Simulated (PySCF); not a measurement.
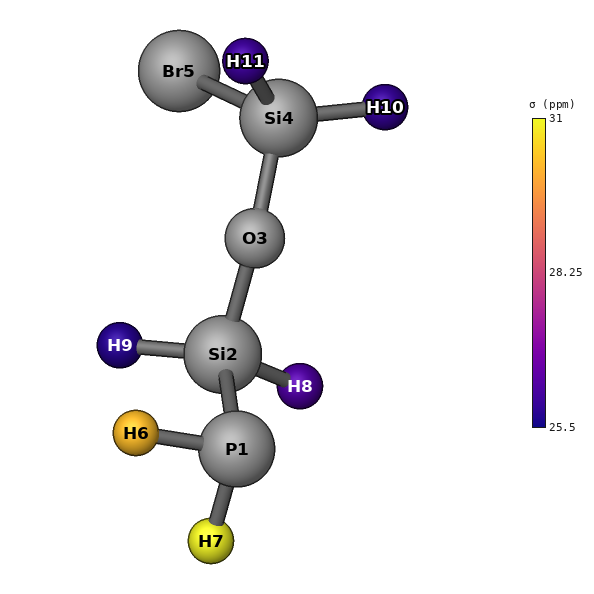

Atoms are coloured by their isotropic NMR shieldings (H only, the others grey). Geometry: an end point of a reaction path computed with GFN2-xTB. Method: GIAO PBE0/pcSseg-1 NMR shielding, non-relativistic, gas phase (PySCF 2.14.0).

Give the isotropic NMR shieldings of the H atoms atom by atom.

```
atom  σ (ppm)
  H6    30.22
  H7    30.92
  H8    26.24
  H9    25.76
 H10    25.92
 H11    26.04
```

The PBE0/pcSseg-1 NMR shielding run behind this (11 atoms in its input) took 36 s on one thread of AMD EPYC, with a peak memory of 0.71 GiB. The host was shared with other jobs, which can slow a run.
